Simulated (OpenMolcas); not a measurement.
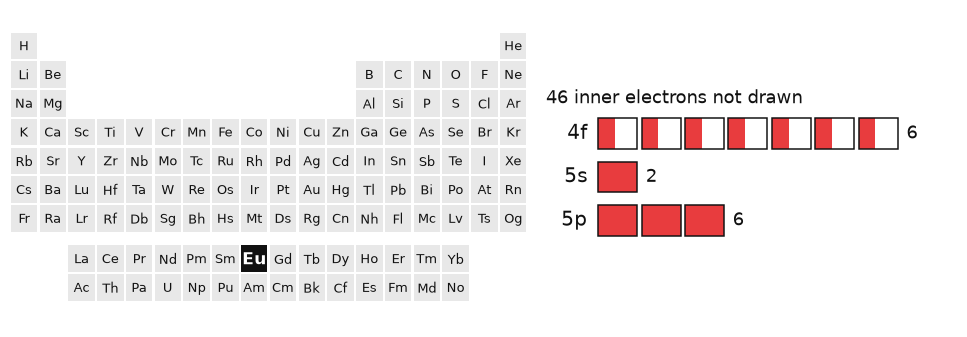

*Left, the place of europium in the periodic table; right, the outer shells of the leading configuration of the lowest level: a box for each of the 2l + 1 orbitals, shaded by the share of the shell that is filled, with the electron count at the right.*

Multiconfigurational calculation: Eu³⁺ complex (part 1 of 2)

System: Eu³⁺ with 6 ligands (F; octahedron, 2.257 Å), embedded in Cs2NaYF6 by model potentials and point charges, whose field is part of the energies.
Method: state-averaged CASSCF, active space 6 electrons in the shell 4f, basis ANO-RCC-VDZP on the metal and ANO-RCC-VDZP on the ligands, DKH2 scalar Hamiltonian, spin-orbit coupling by RASSI with atomic mean-field integrals (OpenMolcas).

## Input
```
&GATEWAY
Basis set
Eu.ANO-RCC-VDZP.
Eu1 0.0 0.0 0.0 Angstrom
End of basis
Basis set
F.ANO-RCC-VDZP.
L1 2.257000 0.000000 0.000000 Angstrom
L2 0.000000 2.257000 0.000000 Angstrom
L3 0.000000 0.000000 2.257000 Angstrom
End of basis
Basis set
Na.EMB-AIMP.Ruiperez.7s4p.1s1p.ECP.Cs2NaYF6.
PseudoCharge
* 3 symmetry-unique lattice sites within 7.6 angstrom
End of basis
Basis set
Cs.EMB-AIMP.Ruiperez.0s.0s.ECP.Cs2NaYF6.
PseudoCharge
* 16 symmetry-unique lattice sites within 7.6 angstrom
End of basis
Basis set
F.EMB-AIMP.Ruiperez.0s.0s.ECP.Cs2NaYF6.
PseudoCharge
* 27 symmetry-unique lattice sites within 7.6 angstrom
End of basis
Basis set
Y.EMB-AIMP.Ruiperez.0s.0s.ECP.Cs2NaYF6.
PseudoCharge
* 6 symmetry-unique lattice sites within 7.6 angstrom
End of basis
Symmetry
XYZ
AngMom=0.0 0.0 0.0
AMFI
RICD
XField
1537 Angstrom 0
* Evjen-weighted lattice charges
&SEWARD
&RASSCF
FileOrb=start.orb
Symmetry=1
Spin=7
nActEl=6 0 0
Inactive=30 27
Ras2=0 7
CIRoot=7 7 1
SDav=7
CIMx=300
Iter=150 100
PrWF=0.3
OrbListing=Nothing
MaxOrb=0
LevShft=1.0
>>> COPY $Project.JobIph JOB001
&RASSCF
FileOrb=start.orb
Symmetry=1
Spin=5
nActEl=6 0 0
Inactive=30 27
Ras2=0 7
CIRoot=140 140 1
SDav=140
CIMx=300
Iter=150 100
PrWF=0.3
OrbListing=Nothing
MaxOrb=0
CIOnly
LevShft=1.0
>>> COPY $Project.JobIph JOB002
&RASSCF
FileOrb=start.orb
Symmetry=1
Spin=3
nActEl=6 0 0
Inactive=30 27
Ras2=0 7
CIRoot=162 162 1
SDav=588
CIMx=300
Iter=150 100
PrWF=0.3
OrbListing=Nothing
MaxOrb=0
CIOnly
LevShft=1.0
>>> COPY $Project.JobIph JOB003
&RASSI
NrOfJobIphs=3 7 77 3
1 2 3 4 5 6 7
1 2 3 4 5 6 7 8 9 10 11 12 13 14 15 16 17 18 19 20 21 22 23 24 25 26 27
28 29 30 31 32 33 34 35 36 37 38 39 40 41 42 43 44 45 46 47 48 49 50 51
52 53 54 55 56 57 58 59 60 61 62 63 64 65 66 67 68 69 70 71 72 73 74 75
76 77
1 2 3
IphNames
JOB001
JOB002
JOB003
EJob
SpinOrbit
DIPRint=1.0
SOCoupling=1000.0
Subsets=2
Property=9
'ANGMOM' 1 'ANGMOM' 2 'ANGMOM' 3 'MLTPL  1' 1 'MLTPL  1' 2 'MLTPL  1' 3
'AMFI' 1 'AMFI' 2 'AMFI' 3
SOProperty=3
'ANGMOM' 1 'ANGMOM' 2 'ANGMOM' 3
```

The file start.orb holds starting orbitals from an earlier step. A driver script formed the levels outside the program, from RASSI's spin-orbit matrix and the active-space energies, averaged over the components of each term or state.

Hardware: 1 thread of Arm Neoverse V1, 24 GiB of memory available, shared host.

Launched with:
```bash
OMP_NUM_THREADS=1 MOLCAS_MEM=2457 MOLCAS_PROJECT=a pymolcas a.inp > a.log  # once for each step of the input, in one work folder
```

## The program's output (extracts)
```
--- SEWARD ---
Basis set label: EU.ANO-RCC...7S6P4D2F1G.

      Electronic valence basis set:
      ------------------
      Associated Effective Charge  63.000000 au
      Associated Actual Charge     63.000000 au
      Nuclear Model: Point charge

      Shell  nPrim  nBasis  Cartesian Spherical Contaminant
         s      25       7        X
         p      22       6        X
         d      15       4                 X
         f      11       2                 X
         g       4       1                 X
                  Relativistic Douglas-Kroll-Hess integrals:
                    - DKH order of Hamiltonian: 2
                    - DKH order of Properties : 0
                  Atomic mean-field integrals
--- RASSCF ---
Wave function specifications:
      -----------------------------

      Number of closed shell electrons         114
      Number of electrons in active shells       6
      Max number of holes in RAS1 space          0
      Max nr of electrons in RAS3 space          0
      Number of inactive orbitals               57
      Number of active orbitals                  7
      Number of secondary orbitals             112
      Spin quantum number                      3.0
      State symmetry                             1
Orbital specifications:
      -----------------------

      Symmetry species                           1   2
                                                ag  au
      Frozen orbitals                            0   0
      Inactive orbitals                         30  27
      Active orbitals                            0   7
      RAS1 orbitals                              0   0
      RAS2 orbitals                              0   7
      RAS3 orbitals                              0   0
      Secondary orbitals                        60  52
      Deleted orbitals                           0   0
      Number of basis functions                 90  86
      Number of CSFs                             7
      Number of root(s) required                 7
      Iter CI   SX   CI       RASSCF       Energy    max ROT     max BLB   max BLB  Level Ln srch  Step   QN
          iter iter root      energy       change     param      element    value   shift minimum  type update
 Nr of preliminary CI iterations:   1
      Total energies have been shifted. Add               -11000.00 au
        1   1    9    0  -432.62563030    0.00E+00   5.19E-02   26  68 2 -3.19E-01*  1.09   0.00    SX    NO
        2   1   10    0  -433.42334114   -7.98E-01* -4.86E-02   30  33 1  1.51E-01*  0.58   0.00    SX    NO
        3   1    9    0  -433.51548246   -9.21E-02* -2.24E-02   30  33 1  6.62E-02*  0.53   0.00    SX    NO
        4   1    9    0  -433.52914052   -1.37E-02*  1.17E-02   30  33 1  3.38E-02*  0.49   0.00    SX    NO
        5   1    9    0  -433.53192787   -2.79E-03* -1.09E-02   30  33 1  1.61E-02*  0.50   1.58    QN   YES
        6   1    8    0  -433.53270673   -7.79E-04* -8.09E-04    7  45 2 -3.42E-03*  0.48   0.93    QN   YES
        7   1    7    0  -433.53274502   -3.83E-05*  2.05E-04   10  45 2 -7.22E-04*  0.49   0.95    QN   YES
        8   1    7    0  -433.53274969   -4.67E-06* -1.84E-04   25  32 1  2.95E-04*  0.49   1.35    QN   YES
        9   1    6    0  -433.53275067   -9.74E-07* -5.82E-05   19  31 1  9.08E-05   0.49   1.15    QN   YES
       10   1    6    0  -433.53275076   -9.40E-08* -2.14E-05   10  42 2  4.06E-05   0.49   1.29    QN   YES
       11   1    4    0  -433.53275077   -1.23E-08*  1.85E-06   10  42 2  4.94E-06   0.49   1.08    QN   YES
       12   1    3    0  -433.53275077    5.09E-11   3.08E-07   15  42 2 -1.01E-06   0.49   0.25    QN   YES
      Convergence after 12 iterations
       13   1    3    0  -433.53275077    6.00E-11   3.08E-07   16  50 2 -4.46E-07   0.49   0.25    QN   YES
      Natural orbitals and occupation numbers for root  1
      sym 2:   1.000000   1.000000   1.000000   0.000000   1.000000   1.000000   1.000000
      Natural orbitals and occupation numbers for root  2
      sym 2:   1.000000   1.000000   1.000000   1.000000   1.000000   1.000000  -0.000000
      Natural orbitals and occupation numbers for root  3
      sym 2:   1.000000   1.000000   1.000000   1.000000   0.000000   1.000000   1.000000
::    RASSCF root number  1 Total energy: -11433.53452506
::    RASSCF root number  2 Total energy: -11433.53452506
::    RASSCF root number  3 Total energy: -11433.53452506
::    RASSCF root number  4 Total energy: -11433.53143104
::    RASSCF root number  5 Total energy: -11433.53143104
::    RASSCF root number  6 Total energy: -11433.53143104
::    RASSCF root number  7 Total energy: -11433.53138711
--- RASSCF ---
Wave function specifications:
      -----------------------------

      Number of closed shell electrons         114
      Number of electrons in active shells       6
      Max number of holes in RAS1 space          0
      Max nr of electrons in RAS3 space          0
      Number of inactive orbitals               57
      Number of active orbitals                  7
      Number of secondary orbitals             112
      Spin quantum number                      2.0
      State symmetry                             1
Orbital specifications:
      -----------------------

      Symmetry species                           1   2
                                                ag  au
      Frozen orbitals                            0   0
      Inactive orbitals                         30  27
      Active orbitals                            0   7
      RAS1 orbitals                              0   0
      RAS2 orbitals                              0   7
      RAS3 orbitals                              0   0
      Secondary orbitals                        60  52
      Deleted orbitals                           0   0
      Number of basis functions                 90  86
      Number of CSFs                           140
      Number of root(s) required               140
      Iter CI   SX   CI       RASSCF       Energy    max ROT     max BLB   max BLB  Level Ln srch  Step   QN
          iter iter root      energy       change     param      element    value   shift minimum  type update
 Nr of preliminary CI iterations:   1
        1   1    0    0-11433.31084687    0.00E+00   0.00E+00   29  36 2 -1.78E-02*  0.00   0.00    SX    NO
      Natural orbitals and occupation numbers for root  1
      sym 2:   0.753548   0.868578   0.930588   0.904914   0.930568   0.858269   0.753534
      Natural orbitals and occupation numbers for root  2
      sym 2:   0.871738   0.856919   0.932680   0.751110   0.756010   0.929833   0.901711
      Natural orbitals and occupation numbers for root  3
      sym 2:   0.751104   0.871737   0.932672   0.856919   0.901718   0.929836   0.756015
::    RASSCF root number  1 Total energy: -11433.42329181
::    RASSCF root number  2 Total energy: -11433.42329181
::    RASSCF root number  3 Total energy: -11433.42329181
::    RASSCF root number  4 Total energy: -11433.42252200
::    RASSCF root number  5 Total energy: -11433.42252200
::    RASSCF root number  6 Total energy: -11433.40891020
::    RASSCF root number  7 Total energy: -11433.40891020
::    RASSCF root number  8 Total energy: -11433.40891020
::    RASSCF root number  9 Total energy: -11433.40874740
::    RASSCF root number 10 Total energy: -11433.40874740
::    RASSCF root number 11 Total energy: -11433.40831065
::    RASSCF root number 12 Total energy: -11433.40831065
::    RASSCF root number 13 Total energy: -11433.40831065
::    RASSCF root number 14 Total energy: -11433.40695866
::    RASSCF root number 15 Total energy: -11433.40695866
::    RASSCF root number 16 Total energy: -11433.40695866
::    RASSCF root number 17 Total energy: -11433.40541215
::    RASSCF root number 18 Total energy: -11433.40541215
::    RASSCF root number 19 Total energy: -11433.40525419
::    RASSCF root number 20 Total energy: -11433.40525419
::    RASSCF root number 21 Total energy: -11433.40525419
::    RASSCF root number 22 Total energy: -11433.40502176
::    RASSCF root number 23 Total energy: -11433.40186990
::    RASSCF root number 24 Total energy: -11433.40180351
::    RASSCF root number 25 Total energy: -11433.40180351
::    RASSCF root number 26 Total energy: -11433.40180351
::    RASSCF root number 27 Total energy: -11433.40168067
::    RASSCF root number 28 Total energy: -11433.40168067
::    RASSCF root number 29 Total energy: -11433.39998287
::    RASSCF root number 30 Total energy: -11433.39998287
--- RASSCF ---
Wave function specifications:
      -----------------------------

      Number of closed shell electrons         114
      Number of electrons in active shells       6
      Max number of holes in RAS1 space          0
      Max nr of electrons in RAS3 space          0
      Number of inactive orbitals               57
      Number of active orbitals                  7
      Number of secondary orbitals             112
      Spin quantum number                      1.0
      State symmetry                             1
Orbital specifications:
      -----------------------

      Symmetry species                           1   2
                                                ag  au
      Frozen orbitals                            0   0
      Inactive orbitals                         30  27
      Active orbitals                            0   7
      RAS1 orbitals                              0   0
      RAS2 orbitals                              0   7
      RAS3 orbitals                              0   0
      Secondary orbitals                        60  52
      Deleted orbitals                           0   0
      Number of basis functions                 90  86
      Number of CSFs                           588
      Number of root(s) required               162
      Iter CI   SX   CI       RASSCF       Energy    max ROT     max BLB   max BLB  Level Ln srch  Step   QN
          iter iter root      energy       change     param      element    value   shift minimum  type update
 Nr of preliminary CI iterations:   1
        1   1    0    0-11433.30342810    0.00E+00   0.00E+00   29  36 2 -1.96E-02*  0.00   0.00    SX    NO
      Natural orbitals and occupation numbers for root  1
      sym 2:   0.793818   0.755798   0.951375   0.799348   0.955494   0.959083   0.785084
      Natural orbitals and occupation numbers for root  2
      sym 2:   0.785211   0.755668   0.959011   0.800684   0.955801   0.951145   0.792479
      Natural orbitals and occupation numbers for root  3
      sym 2:   0.791066   0.762853   0.955537   0.787730   0.953860   0.956399   0.792555
::    RASSCF root number  1 Total energy: -11433.33029270
::    RASSCF root number  2 Total energy: -11433.33029270
::    RASSCF root number  3 Total energy: -11433.33029270
::    RASSCF root number  4 Total energy: -11433.32576088
::    RASSCF root number  5 Total energy: -11433.32576088
::    RASSCF root number  6 Total energy: -11433.32576088
::    RASSCF root number  7 Total energy: -11433.32572372
::    RASSCF root number  8 Total energy: -11433.32563128
::    RASSCF root number  9 Total energy: -11433.32563128
::    RASSCF root number 10 Total energy: -11433.32563128
::    RASSCF root number 11 Total energy: -11433.32549415
::    RASSCF root number 12 Total energy: -11433.32549415
::    RASSCF root number 13 Total energy: -11433.32533322
::    RASSCF root number 14 Total energy: -11433.32533322
::    RASSCF root number 15 Total energy: -11433.32533322
::    RASSCF root number 16 Total energy: -11433.32495186
::    RASSCF root number 17 Total energy: -11433.32495186
::    RASSCF root number 18 Total energy: -11433.32495186
::    RASSCF root number 19 Total energy: -11433.32452135
::    RASSCF root number 20 Total energy: -11433.32452135
::    RASSCF root number 21 Total energy: -11433.32452135
::    RASSCF root number 22 Total energy: -11433.32418176
::    RASSCF root number 23 Total energy: -11433.32418176
::    RASSCF root number 24 Total energy: -11433.32397232
::    RASSCF root number 25 Total energy: -11433.32397232
::    RASSCF root number 26 Total energy: -11433.32397232
::    RASSCF root number 27 Total energy: -11433.32116562
::    RASSCF root number 28 Total energy: -11433.32107562
::    RASSCF root number 29 Total energy: -11433.32107562
::    RASSCF root number 30 Total energy: -11433.32107562
```

(Continued in part 2.) Outcome of the run: converged.

Cost: the OpenMolcas run behind this (15 atoms in its input) took 1.9 min (wall time) on one thread of Arm Neoverse V1. The machine was shared, so the time is rough.
